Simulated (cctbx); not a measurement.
# Structure factors of Zn: free atoms against the crystal

Zn, hexagonal, space group P6₃/mmc (No. 194), with a = 2.739 Å and c = 4.557 Å. Static structure factors of the conventional cell, from a density by PBE in GPAW (a 450 eV cutoff and 8 × 8 × 4 k-points), are set against those of free spherical atoms at the same places. The cell and the atoms were relaxed with PBE first. The right panel gives the relative changes of the structure factors for X-rays and for electrons, without the weakest reflections.

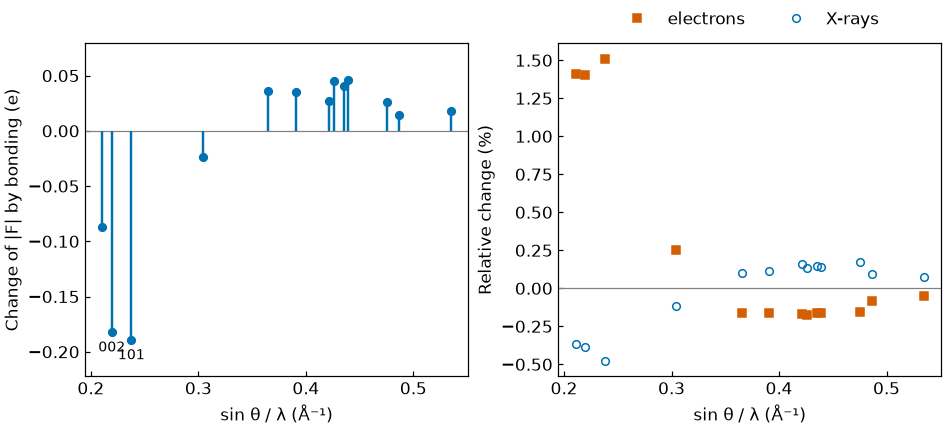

Among the reflections shown the largest change is on 101: |F| goes from 39.50 to 39.31 e, a change of −0.5 %. Past 0.37 Å⁻¹ no reflection shown changes by more than 0.05 e. Bonding rearranges the outer electrons, which are spread out and therefore scatter to small angles alone. Electrons feel the nuclei and the electrons together, and at low angles the two nearly cancel, so the same change of density weighs more: for electrons the structure factor of 101 changes by 1.5 %, for X-rays by −0.5 %.

| reflection | d (Å) | free atoms (e) | crystal (e) | change (e) |
| --- | --- | --- | --- | --- |
| 100 | 2.372 | 23.80 | 23.71 | −0.087 |
| 002 | 2.279 | 46.95 | 46.77 | −0.182 |
| 101 | 2.104 | 39.50 | 39.31 | −0.189 |
| 102 | 1.643 | 20.44 | 20.42 | −0.024 |
| 110 | 1.369 | 36.86 | 36.89 | 0.036 |
| 103 | 1.279 | 30.52 | 30.55 | 0.035 |
| 200 | 1.186 | 16.69 | 16.72 | 0.027 |
| 112 | 1.174 | 33.13 | 33.18 | 0.045 |

Unless a measurement is named, the values are calculated.

Measured cost of this study's runs, whether or not they are used above (Zn), on shared hosts:

| program | run | level | atoms | k-mesh | cutoff | hardware | wall time |
| --- | --- | --- | --- | --- | --- | --- | --- |
| GPAW | SCF and density | PBE | 2 | 8×8×4 | 450 eV | 8 MPI ranks of Arm Neoverse V2 | 4.4 s |
| cctbx | structure factors | – | – | – | – | 1 thread of Arm Neoverse V2 | 0.24 s |

Each time is that of one step. Some steps read the files of earlier runs, which need not all be listed here.
